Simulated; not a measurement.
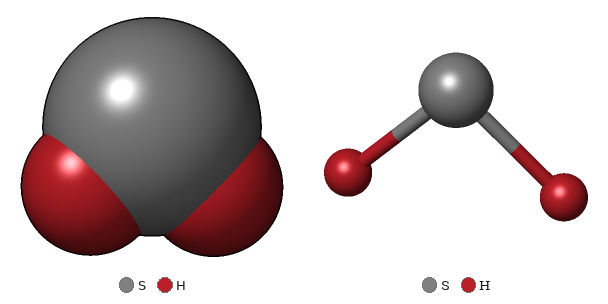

Two views of one molecule.

> Give the formula.

H2S, 3 atoms: 2 hydrogen and 1 sulfur.

> Give the symmetry (Schoenflies symbol).

C2v.

More results for the same structure follow; atom numbers are the same in all pictures, views and colours differ. The geometry was computed by an optimisation with PBE0-D4/def2-TZVP.

**Electronic properties**

Method: RKS PBE0-D4/def2-TZVPP.

Predict the main results.

- HOMO energy (Kohn–Sham orbital): −7.49 eV
- LUMO energy (Kohn–Sham orbital): 0.60 eV
- HOMO–LUMO gap: 8.09 eV

**Vibrations**

Harmonic vibrations computed with RKS PBE0-D4/def2-TZVP at a stationary point of the same level.

> How many vibrational modes are there, and where do they lie?

3 modes: 1209, 2724, 2740 cm⁻¹.

**Dipole moment**

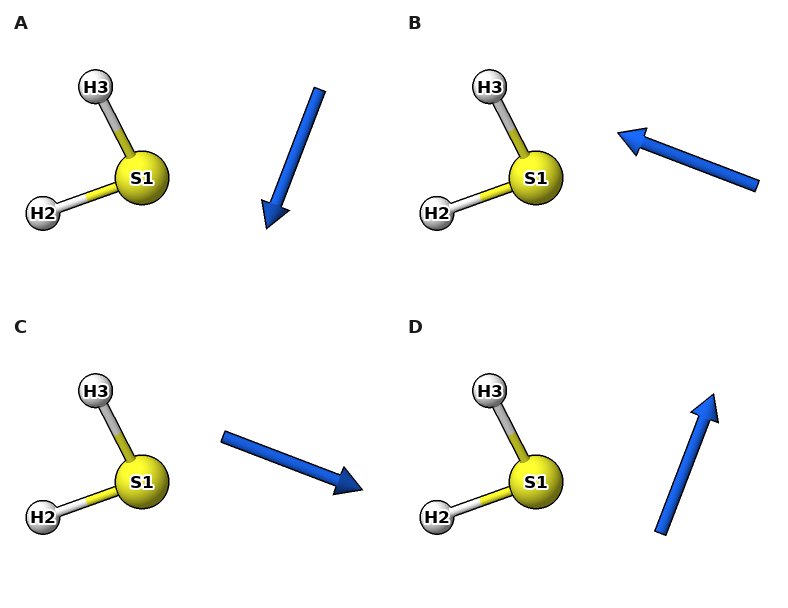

The same molecule four times, each with an arrow. Properties computed with RKS PBE0-D4/def2-TZVP.

> Which arrow points along the dipole moment, from the negative to the positive end?

B. The dipole moment is 1.16 D; it points from the side of S1 to the side of H2, H3 (the outermost atoms at the two ends).

Wall-clock times with 3 atoms in the input: PBE0-D4/def2-TZVPP, 0.2 s; PBE0-D4/def2-TZVP relaxation, 0.8 s; PBE0-D4/def2-TZVP vibrational analysis, 1.4 s. They ran on 4 threads of Arm Neoverse V2. Each time covers all that its run computed. The hosts were shared with other jobs. The program was a development build.
